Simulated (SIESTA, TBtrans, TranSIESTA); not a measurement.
# Green-function transport: Sb chain with an S atom on top of one atom, part 2 of 4

How does Sb chain with an S atom on top of one atom carry current as the voltage rises? The current runs along the third cell vector; the first and last atoms are layers of the leads.

SIESTA 5.4.2, TranSIESTA 5.4.2 and TBtrans 5.4.2; PBEsol, numerical atomic orbitals (DZP), PseudoDojo norm-conserving files converted to PSML; Green functions with half-infinite leads (the session's first sound run).

So far. Step 2 (One principal layer of the lead): SIESTA lists orbital radii in bohr. The longest on the lead's atoms, 6.78 bohr, is 3.59 Å, so two such orbitals overlap up to 7.17 Å; the nearest atoms of layers two apart are 11.00 Å apart. The projectors of the pseudopotentials let the Hamiltonian reach a little farther than the overlap. Step 3 (The junction at zero bias, case first run): The open region is not held to a fixed charge; it ends 5.9e-5 electron over neutrality, which is small.

## (4) Transmission at zero bias, case first run

This step: PBEsol, numerical atomic orbitals (DZP), PseudoDojo norm-conserving files converted to PSML; open system by non-equilibrium Green functions (TBtrans 5.4.2).

T(E) comes from the Green function of the saved Hamiltonian with both leads attached, energy by energy.

Contents of TBT.fdf:

```
TS.Voltage 0 eV
%block TBT.k
  1 0 0 0.0
  0 1 0 0.0
  0 0 1 0.0
%endblock TBT.k
%block TBT.Contour.line
  from -2.0125 eV to 2.0125 eV
  delta 0.025 eV
  method mid-rule
%endblock TBT.Contour.line
TBT.T.Bulk true
TBT.DOS.Gf true
TBT.T.Eig 3
TBT.Elecs.Eta 0.0001 eV
TBT.DOS.A true
TBT.Current.Orb true
%include DEV.fdf
```

Command:

```sh
OMP_NUM_THREADS=1 mpirun -n 2 tbtrans TBT.fdf > main.tbt0.out
```

What it wrote:

```text
[set-up: chosen lines alone; mixer, timer, moment and ruler lines and repeats of a warning are left out throughout]
                           *  WELCOME TO TBtrans  *
reinit: Reading from file TBT.fdf
reinit: System Label: DEV
tbt: Number of transport k-points = 1
tbt: Electronic temperature (reference)             =  300.0000 K
tbt: No applied bias
tbt:           >> Electrodes <<
tbt: >> Left
tbt:   Chemical shift                               =    0.000000 eV
tbt:   Electronic temperature                       =  300.000000 K
tbt:   Electrode self-energy imaginary Eta          =  0.1000E-03 eV
tbt: >> Right
tbt:   Chemical shift                               =    0.000000 eV
tbt:   Electronic temperature                       =  300.000000 K
tbt:   Electrode self-energy imaginary Eta          =  0.1000E-03 eV
ts:              >> TBtrans contour <<
 Left principal cell is perfect!
 Right principal cell is perfect!
Region (6): [A]-device
  [ 4 -- 9 ]
  [ 1 -- 3 ]
  [ 4 -- 5 ]
  [ 10 -- 12 ]
  [ 8 -- 9 ]
Region (3): [TRI] device region
tbt: [memory] sum of electrode and sparse: 932.145 kB
tbt: Estimated file size of DEV.TBT.nc: 5.353 MB
[...]
Currents (ensure entire Fermi function window):
Left -> Right, V [V] / I [A]:  0.00000     V /  0.00000     A
Left -> Right, V [V] / P [W]:  0.00000     V /  0.00000     W
```

The job ended after 2.5 s (2 MPI ranks of Arm Neoverse V1, shared host; peak memory 0.18 GiB).

Numbers from this step:

```
transmission at the Fermi level : 1.855
open channels of the lead       : 2.999
conductance                     : 1.852 G₀
thermopower                     : -3.440 μV/K
```

One spin. Transmission against energy, zero at the Fermi level:

| energy (eV) | transmission |
| --- | --- |
| -2.000 | 0.527 |
| -1.800 | 0.0864 |
| -1.600 | 0.845 |
| -1.400 | 1.37 |
| -1.200 | 1.43 |
| -1.000 | 1.43 |
| -0.800 | 1.39 |
| -0.600 | 1.37 |
| -0.400 | 1.44 |
| -0.200 | 1.64 |
| 0.000 | 1.85 |
| 0.200 | 1.98 |
| 0.400 | 2.05 |
| 0.600 | 2.07 |
| 0.775 | 2.07 |
| 0.800 | 2.07 |
| 1.000 | 2.07 |
| 1.200 | 2.06 |
| 1.400 | 2.05 |
| 1.600 | 2.04 |
| 1.800 | 2.01 |
| 2.000 | 1.000 |

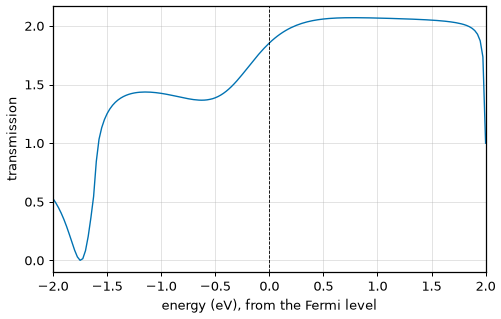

Transmission, plotted against energy.

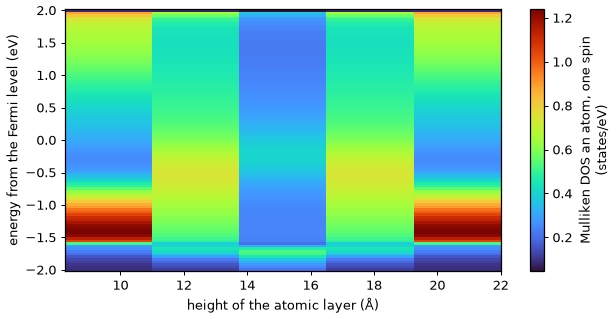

Mulliken DOS an atom, one spin over height of the atomic layer and energy from the Fermi level.

One spin. Open channels of the lead against energy, zero at the Fermi level:

| energy (eV) | open channels of the lead |
| --- | --- |
| -2.000 | 1.000 |
| -1.500 | 3.00 |
| -1.000 | 3.00 |
| -0.500 | 3.00 |
| 0.000 | 3.00 |
| 0.500 | 3.00 |
| 1.000 | 3.00 |
| 1.500 | 3.00 |
| 2.000 | 1.00 |

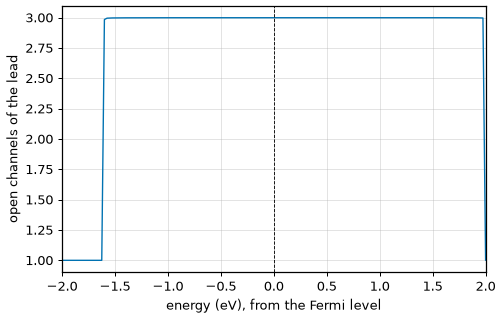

Open channels of the lead against energy.

One spin; device region. Table of density of states, device by energy, zero at the Fermi level; read off at these points:

| energy (eV) | density of states, device (states/eV) |
| --- | --- |
| -2.00 | 0.828 |
| -1.80 | 1.81 |
| -1.70 | 2.41 |
| -1.60 | 2.23 |
| -1.40 | 4.08 |
| -1.20 | 3.89 |
| -1.00 | 3.54 |
| -0.80 | 3.19 |
| -0.60 | 2.91 |
| -0.40 | 2.75 |
| -0.20 | 2.66 |
| 0.00 | 2.56 |
| 0.20 | 2.46 |
| 0.40 | 2.40 |
| 0.60 | 2.39 |
| 0.80 | 2.41 |
| 1.00 | 2.46 |
| 1.20 | 2.51 |
| 1.40 | 2.56 |
| 1.60 | 2.64 |
| 1.80 | 2.86 |
| 1.98 | 3.50 |
| 2.00 | 0.416 |

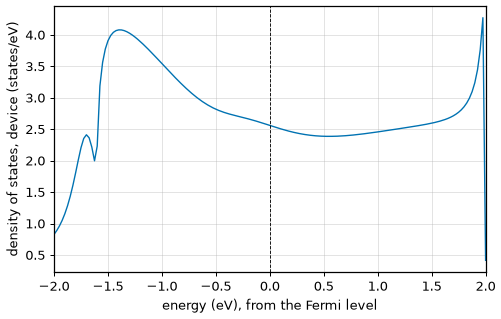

Density of states, device against energy.

The eigenchannel transmission by energy, zero at the Fermi level:

| energy (eV) | channel 1 | channel 2 | channel 3 |
| --- | --- | --- | --- |
| -2.000 | 0.527 | 2.6e-11 | 1.1e-11 |
| -1.500 | 0.937 | 0.259 | 0.0561 |
| -1.000 | 0.990 | 0.386 | 0.0495 |
| -0.500 | 0.998 | 0.360 | 0.0300 |
| 0.000 | 1.000 | 0.553 | 0.302 |
| 0.500 | 1.000 | 0.845 | 0.214 |
| 1.000 | 1.000 | 0.943 | 0.125 |
| 1.500 | 1.000 | 0.995 | 0.0552 |
| 2.000 | 1.000 | 6.1e-5 | 1.3e-7 |

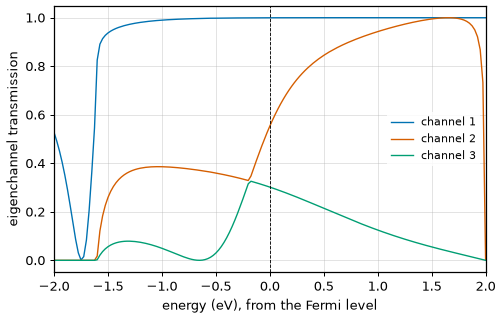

Eigenchannel transmission against energy.

The conductance is 1.85 G0. The largest eigenchannels at the Fermi level pass 1.00, 0.55 and 0.30. By hand: With G0 = 2e²/h = 77.48 µS, G = 1.85 × 77.48 µS = 143 µS, a resistance of 6.97 kΩ. Mott's formula S = −(π²k²T/3e) d ln T/dE has the factor 7.33 µV/K × eV at 300 K; T(−0.05 eV) = 1.808 and T(+0.05 eV) = 1.895 give a slope of 0.471 per eV and S ≈ -3.45 µV/K, against -3.44 from the full integral. The shot noise follows from the channels: F = ΣT(1 − T)/ΣT = 0.458 / 1.85 = 0.25.

## (5) The open system under bias, bias 0.2 V

This step: PBEsol, numerical atomic orbitals (DZP), PseudoDojo norm-conserving files converted to PSML; open system by non-equilibrium Green functions (TranSIESTA 5.4.2).

The lower lead's level is set to +0.1 eV and the upper one's to -0.1 eV. The run starts from the density of the voltage before, since a large jump in bias often fails to converge.

Contents of DEV.fdf:

```
SystemLabel DEV
NumberOfAtoms 12
NumberOfSpecies 2
%block ChemicalSpeciesLabel
  1 51 Sb
  2 16 S
%endblock ChemicalSpeciesLabel
LatticeConstant 1.0 Ang
%block LatticeVectors
  9.000000 0.000000 0.000000
  0.000000 9.000000 0.000000
  0.000000 0.000000 30.250000
%endblock LatticeVectors
AtomicCoordinatesFormat Ang
%block AtomicCoordinatesAndAtomicSpecies
  4.500000 4.500000 1.375000 1
  4.500000 4.500000 4.125000 1
  4.500000 4.500000 6.875000 1
  4.500000 4.500000 9.625000 1
  4.500000 4.500000 12.375000 1
  4.500000 4.500000 15.125000 1
  6.727300 4.500000 15.125000 2
  4.500000 4.500000 17.875000 1
  4.500000 4.500000 20.625000 1
  4.500000 4.500000 23.375000 1
  4.500000 4.500000 26.125000 1
  4.500000 4.500000 28.875000 1
%endblock AtomicCoordinatesAndAtomicSpecies
XC.Functional GGA
XC.Authors PBEsol
PAO.BasisSize DZP
PAO.EnergyShift 0.01 Ry
PAO.SplitNorm 0.15
Mesh.Cutoff 250 Ry
ElectronicTemperature 300 K
Spin non-polarized
MaxSCFIterations 120
SCF.MustConverge true
SCF.DM.Tolerance 0.002
SCF.H.Tolerance 0.03 eV
TS.SCF.DM.Tolerance 0.0001
TS.SCF.H.Tolerance 3.675e-04 Ry
SCF.Mixer.Method Pulay
SCF.Mixer.Weight 0.1
SCF.Mixer.History 4
WriteMullikenPop 1
%block kgrid.MonkhorstPack
  1 0 0 0.0
  0 1 0 0.0
  0 0 5 0.0
%endblock kgrid.MonkhorstPack
%block TS.Elecs
  Left
  Right
%endblock TS.Elecs
%block TS.Elec.Left
  HS ELEC.TSHS
  chemical-potential Left
  semi-inf-direction -A3
  electrode-position 1
  bulk true
  Eta 0.0001 eV
  Out-of-core true
  tbt.Out-of-core false
%endblock TS.Elec.Left
%block TS.Elec.Right
  HS ELEC.TSHS
  chemical-potential Right
  semi-inf-direction +A3
  electrode-position end -1
  bulk true
  Eta 0.0001 eV
  Out-of-core true
  tbt.Out-of-core false
%endblock TS.Elec.Right
%block TS.ChemPots
  Left
  Right
%endblock TS.ChemPots
%block TS.ChemPot.Left
  mu V/2
  contour.eq
    begin
      C-Left
      T-Left
    end
%endblock TS.ChemPot.Left
%block TS.Contour.C-Left
  part circle
  from -50.0 eV + V/2 to -10 kT + V/2
  points 25
  method g-legendre
%endblock TS.Contour.C-Left
%block TS.Contour.T-Left
  part tail
  from prev to inf
  points 10
  method g-fermi
%endblock TS.Contour.T-Left
%block TS.ChemPot.Right
  mu -V/2
  contour.eq
    begin
      C-Right
      T-Right
    end
%endblock TS.ChemPot.Right
%block TS.Contour.C-Right
  part circle
  from -50.0 eV - V/2 to -10 kT - V/2
  points 25
  method g-legendre
%endblock TS.Contour.C-Right
%block TS.Contour.T-Right
  part tail
  from prev to inf
  points 10
  method g-fermi
%endblock TS.Contour.T-Right
TS.Elecs.Neglect.Principal true
TS.Contours.Eq.Pole 2.5 eV
%block TS.Contours.nEq
  neq
%endblock TS.Contours.nEq
%block TS.Contour.nEq.neq
  part line
  from -|V|/2 - 5 kT to |V|/2 + 5 kT
  delta 0.02 eV
  method mid-rule
%endblock TS.Contour.nEq.neq
SaveElectrostaticPotential true
DM.UseSaveDM true
SolutionMethod transiesta
TS.Voltage 0.2 eV
TS.SCF.dQ.Converge false
TS.Contours.nEq.Eta 0.005 eV
```

Command:

```sh
OMP_NUM_THREADS=1 mpirun -n 2 siesta DEV.fdf > main.scf0.2.out
```

What it wrote:

```text
[set-up: chosen lines alone; mixer, timer, moment and ruler lines and repeats of a warning are left out throughout]
                           *  WELCOME TO SIESTA  *
reinit: Reading from file DEV.fdf
reinit: System Label: DEV
Semicore shell(s) with 10 electrons included in the valence for Sb
# WARNING: This information might be incomplete!
siesta: System type = chain
initatomlists: Number of atoms, orbitals, and projectors:     12   211   216
redata: Spin configuration                          = none
redata: Mesh Cutoff                                 =   250.0000 Ry
redata: Max. number of SCF Iter                     =      120
Total number of electrons:   171.000000
siesta: k-grid: Number of k-points = 3
ts: Voltage                                         =    0.2000 Volts
ts: Electronic temperature                          =  300.000000 K
ts: Solution method                                 =    BTD
ts:           >> Electrodes <<
ts: >> Left
ts:   Semi-infinite direction for electrode         = negative wrt. E3
ts:   Chemical shift                                =    0.100000 eV
ts:   Electronic temperature                        =  300.000000 K
ts:   Bulk H, S in electrode region                 =    T
ts: >> Right
ts:   Semi-infinite direction for electrode         = positive wrt. E3
ts:   Chemical shift                                =   -0.100000 eV
ts:   Electronic temperature                        =  300.000000 K
ts:   Bulk H, S in electrode region                 =    T
ts:            >> Residual contour <<
ts:    Number of poles                              =   16
ts:    Number of poles                              =   16
ts:          >> Equilibrium contour <<
ts:         >> non-Equilibrium contour <<
 Left principal cell is perfect!
 Right principal cell is perfect!
Attempting to read DM, EDM from TSDE file... Succeeded...
                     *  WELCOME TO TRANSIESTA  *
InitMesh: MESH = 90 x 90 x 288 = 2332800
InitMesh: Mesh cutoff (required, used) =   250.000   250.516 Ry
[...]
transiesta: Charge distribution, target =    171.00000
Total charge                  [Q]  :    171.00013
Device                        [D]  :     80.02661
Left                          [E1] :    44.02053
Left                 / device [C1] :     0.97583
Right                         [E2] :    44.02052
Right                / device [C2] :     0.97583
Other                         [O]  :      0.98081
Excess charge                [dQ]  :  1.25524E-04
ts-q:         D        E1        C1        E2        C2         dQ
ts-q:    80.026    44.021     1.004    44.021     0.942 -0.555E-02
[...]
iscf     Eharris(eV)        E_KS(eV)     FreeEng(eV)     dDmax    Ef(eV) dHmax(eV)
ts-scf:    1   -32991.582456   -32991.790850   -32991.790850  0.037612 -4.391264  0.784492
ts-q:    80.034    44.021     0.960    44.021     0.992  0.796E-02
ts-scf:    2   -32991.775493   -32991.893151   -32991.893151  0.052474 -4.391264  1.025454
ts-q:    80.028    44.021     0.982    44.021     0.968  0.214E-03
ts-scf:    3   -32991.850137   -32991.908620   -32991.908620  0.025072 -4.391264  0.053956
ts-q:    80.028    44.021     0.980    44.021     0.971  0.521E-05
ts-scf:    4   -32991.905419   -32991.907034   -32991.907034  0.003257 -4.391264  0.028666
ts-q:    80.026    44.021     0.978    44.021     0.973 -0.157E-02
ts-scf:    5   -32991.896776   -32991.901962   -32991.901962  0.002829 -4.391264  0.017060
ts-q:    80.028    44.021     0.978    44.021     0.973  0.906E-03
ts-scf:    6   -32991.927331   -32991.914605   -32991.914605  0.000373 -4.391264  0.012296
ts-q:    80.027    44.021     0.978    44.021     0.973 -0.134E-03
ts-scf:    7   -32991.901819   -32991.908234   -32991.908234  0.000241 -4.391264  0.005362
ts-q:    80.027    44.021     0.978    44.021     0.973 -0.166E-03
ts-scf:    8   -32991.909152   -32991.908694   -32991.908694  0.000310 -4.391264  0.004384
ts-q:    80.027    44.021     0.978    44.021     0.973 -0.956E-04
ts-scf:    9   -32991.908677   -32991.908685   -32991.908685  0.000369 -4.391264  0.001716
ts-q:    80.027    44.021     0.978    44.021     0.973 -0.965E-04
ts-scf:   10   -32991.908687   -32991.908687   -32991.908687  0.000065 -4.391264  0.001104
SCF Convergence by DM+H criterion
max |DM_out - DM_in|         :     0.0000649586
max |H_out - H_in|      (eV) :     0.0011037061
     Q(TS) - Q(dev)          :    -0.0000964900
SCF cycle converged after 10 iterations
[...]
siesta: E_KS(eV) =           -27441.7811
[...]
Max    1.864691    constrained
[...]
Max    1.864691    constrained
[...]
transiesta: Charge distribution, target =    171.00000
Total charge                  [Q]  :    170.99990
Device                        [D]  :     80.02746
Left                          [E1] :    44.02053
Left                 / device [C1] :     0.97782
Right                         [E2] :    44.02052
Right                / device [C2] :     0.97276
Other                         [O]  :      0.98081
Excess charge                [dQ]  : -9.64900E-05
[...]
siesta: Final energy (eV):
siesta:  Band Struct. =   -4168.106845
siesta:       Kinetic =   16017.274218
siesta:       Hartree =   18047.353316
siesta:         Edftu =       0.000000
siesta:       Eso     =       0.000000
siesta:    Ext. field =       0.000000
siesta:         Exch. =   -6386.586773
siesta:         Corr. =    -421.345999
siesta:     Bulk bias =       0.000000
siesta:   Exch.-corr. =   -6807.932772
siesta:  Ion-electron =  -52076.933760
siesta:       Ion-ion =   -2621.542107
siesta:       Ekinion =       0.000000
siesta: D3 dispersion =       0.000000
siesta:         Total =  -27441.781106
ts:         E-dN  =       0.193961
ts:     Band Stru =   -1944.894792
ts:       Kinetic =    7344.362121
ts:      Ion-elec =  -48954.149245
ts:         Total =  -32991.908687
siesta:         Fermi =      -4.391264
siesta: Atomic forces (eV/Ang):
siesta:      1    0.006091   -0.000000    0.088884
siesta:      2   -0.020284    0.000000   -0.099911
siesta:      3    0.021660    0.000000    0.085700
siesta:      4   -0.035317   -0.000000    0.400779
siesta:      5    0.135149   -0.000000   -1.510556
siesta:      6   -1.864691   -0.000000   -0.190957
siesta:      7    1.561206    0.000000    0.107544
siesta:      8    0.229128   -0.000000    1.614097
siesta:      9   -0.003190    0.000000   -0.661230
siesta:     10   -0.012277   -0.000000    0.337984
siesta:     11   -0.020811   -0.000000    0.098952
siesta:     12    0.006427   -0.000000   -0.292872
siesta: ----------------------------------------
siesta:    Tot    0.003090   -0.000000   -0.021587
[...]
WARNING: BASIS_ENTHALPY and BASIS_HARRIS_ENTHALPY files are deprecated. They will be removed in future releases.
[...]
Mulliken Atomic Populations:
Atom #   charge [q] valence [e]  Species
     1    -0.001525   15.001525  Sb
     2     0.006562   14.993438  Sb
     3    -0.004879   15.004879  Sb
     4     0.002459   14.997541  Sb
     5     0.026555   14.973445  Sb
     6     0.049237   14.950763  Sb
     7    -0.117642    6.117642  S
     8     0.034263   14.965737  Sb
     9     0.002373   14.997627  Sb
    10    -0.002379   15.002379  Sb
    11     0.006597   14.993403  Sb
    12    -0.001525   15.001525  Sb
--------------------
 Total     0.000096
[...]
dhscf: Vacuum level (max, mean) =    0.266088    0.042645 eV
[...]
Job completed
Job completed
```

Elapsed: 19 s, on 2 MPI ranks; peak memory 0.67 GiB.

This step gave:

| Item | Value |
| --- | --- |
| excess charge of the open region | -9.65e-5 e |

Electrostatic, mean over the points within 1.5 Å of the atoms' projections. Potential energy less that at 0 V, bias 0.2 V against z:

| z (Å) | potential energy less that at 0 V, bias 0.2 V (eV) |
| --- | --- |
| 0 | 0.1000 |
| 2 | 0.0950 |
| 4 | 0.0908 |
| 6 | 0.0898 |
| 8 | 0.0863 |
| 10 | 0.0430 |
| 12 | 0.0477 |
| 14 | 0.0183 |
| 16 | -0.0164 |
| 18 | -0.0526 |
| 20 | -0.0395 |
| 22 | -0.0818 |
| 24 | -0.0916 |
| 26 | -0.0913 |
| 28 | -0.0952 |
| 30 | -0.100 |

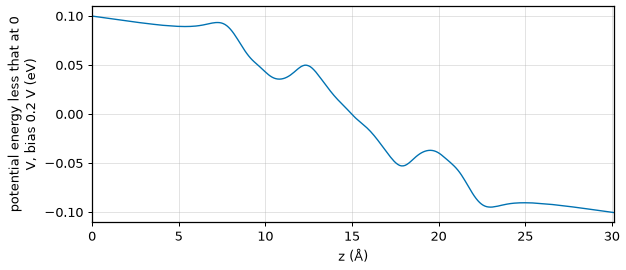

Potential energy less that at 0 V, bias 0.2 V, plotted against z.

The open region is not held to a fixed charge; it ends 9.7e-5 electron under neutrality, which is small. Over a third of the bias falls in the electrode layers or within 2 Å of them; a longer scattering region was not tried.

## (6) Transmission and current under bias, bias 0.2 V

This step: PBEsol, numerical atomic orbitals (DZP), PseudoDojo norm-conserving files converted to PSML; open system by non-equilibrium Green functions (TBtrans 5.4.2).

The transmission is formed anew from the Hamiltonian under bias, and the current is its integral weighted by the difference of the leads' Fermi functions.

TBT.fdf: that of step 4 with these lines changed.

```diff
@@ -1,2 +1,2 @@
-TS.Voltage 0 eV
+TS.Voltage 0.2 eV
 %block TBT.k
```

Command:

```sh
OMP_NUM_THREADS=1 mpirun -n 2 tbtrans TBT.fdf > main.tbt0.2.out
```

What it wrote:

```text
[set-up: chosen lines alone; mixer, timer, moment and ruler lines and repeats of a warning are left out throughout]
                           *  WELCOME TO TBtrans  *
reinit: Reading from file TBT.fdf
reinit: System Label: DEV
tbt: Number of transport k-points = 1
tbt: Electronic temperature (reference)             =  300.0000 K
tbt: Voltage                                        =    0.2000 Volts
tbt:           >> Electrodes <<
tbt: >> Left
tbt:   Chemical shift                               =    0.100000 eV
tbt:   Electronic temperature                       =  300.000000 K
tbt:   Electrode self-energy imaginary Eta          =  0.1000E-03 eV
tbt: >> Right
tbt:   Chemical shift                               =   -0.100000 eV
tbt:   Electronic temperature                       =  300.000000 K
tbt:   Electrode self-energy imaginary Eta          =  0.1000E-03 eV
ts:              >> TBtrans contour <<
 Left principal cell is perfect!
 Right principal cell is perfect!
Region (6): [A]-device
  [ 4 -- 9 ]
  [ 1 -- 3 ]
  [ 4 -- 5 ]
  [ 10 -- 12 ]
  [ 8 -- 9 ]
Region (3): [TRI] device region
tbt: [memory] sum of electrode and sparse: 932.145 kB
tbt: Estimated file size of DEV.TBT.nc: 5.353 MB
[...]
Currents (ensure entire Fermi function window):
Left -> Right, V [V] / I [A]: 0.200000     V / 0.143166E-04 A
Left -> Right, V [V] / P [W]: 0.200000     V / -.139444E-05 W
```

Run time: 2.4 s. Hardware: 2 MPI ranks; peak memory 0.19 GiB.

Numbers from this step:

```
transmission at the Fermi level : 1.854
current                         : 2.86e-5 A, both spins
```

One spin; bias 0.2 V. The transmission by energy, zero at the mean Fermi level:

| energy (eV) | transmission |
| --- | --- |
| -2.000 | 0.523 |
| -1.800 | 0.0740 |
| -1.600 | 0.770 |
| -1.400 | 1.37 |
| -1.200 | 1.44 |
| -1.000 | 1.43 |
| -0.800 | 1.39 |
| -0.600 | 1.37 |
| -0.400 | 1.44 |
| -0.200 | 1.64 |
| 0.000 | 1.85 |
| 0.200 | 1.98 |
| 0.400 | 2.05 |
| 0.600 | 2.07 |
| 0.775 | 2.07 |
| 0.800 | 2.07 |
| 1.000 | 2.07 |
| 1.200 | 2.06 |
| 1.400 | 2.05 |
| 1.600 | 2.04 |
| 1.800 | 1.99 |
| 2.000 | 1.00 |

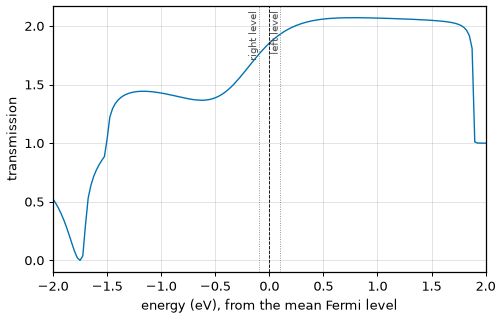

Transmission against energy.

The current is 28.6 μA for both spins, so I/V is 1.85 G0. TBtrans prints one spin, half of that. By hand: Landauer's sum over the window from -0.1 to 0.1 eV: T at five even points is 1.76, 1.81, 1.85, 1.89, 1.93, Simpson's rule gives a mean of 1.85, and I ≈ 77.48 µS × 1.85 × 0.2 V = 28.7 μA, with sharp Fermi edges.

[end of part 2 of 4]

[Logs are printed without paths, hosts, clocks, repeated set-up lines and the standing remarks that a program may print on its own settings, such as how far it seeks lower states.]

[Hosts, paths, dates, database ids (printed as entryN), source tags and the programs' standing remarks are cut or masked in the printed files.]

[The hand estimate by Mott's formula is printed only where it lies within 25 % of the full integral.]
